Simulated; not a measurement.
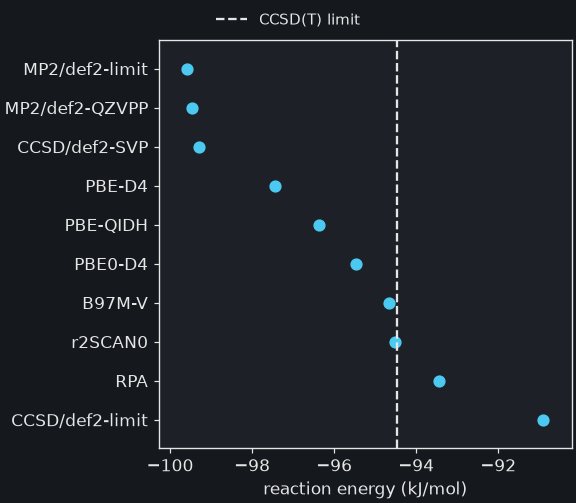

Electronic reaction energy of C₄H₁₁B (CCBCC) + SiH₄S ([SiH3]S) → C₂H₉BSSi (CCBS[SiH3]) + C₂H₆ (CC) (SMILES in brackets) at several levels (functionals in def2-TZVPP unless a basis is named), isolated molecules at PBE0-D4 triple-zeta geometries, minima by their frequencies, no zero-point or thermal terms. The line is frozen-core CCSD(T) at the basis limit (MP2 extrapolated from triple and quadruple zeta, plus CCSD(T) less MP2 in a smaller set). PBE-QIDH and RPA hold a correlation term that converges slowly with the basis, so part of the distance to the limit is basis error. No dispersion term is added to PBE-QIDH and r2SCAN0. The distance of MP2/def2-QZVPP and CCSD/def2-SVP to the limit includes basis error.

**What range do the values span, the line included?**

From −99.6 kJ/mol (MP2/def2-limit) to −90.9 kJ/mol (CCSD/def2-limit).

**Give the values.**

```tsv
level	kJ/mol	less CCSD(T) limit
MP2/def2-limit	−99.6	−5.1
MP2/def2-QZVPP	−99.5	−5.0
CCSD/def2-SVP	−99.3	−4.8
PBE-D4	−97.5	−3.0
PBE-QIDH	−96.4	−1.9
PBE0-D4	−95.5	−1.0
B97M-V	−94.7	−0.2
r2SCAN0	−94.5	−0.1
RPA	−93.4	1.0
CCSD/def2-limit	−90.9	3.6
CCSD(T) limit	−94.5	0.0
```

Note: one conformer of each flexible molecule.
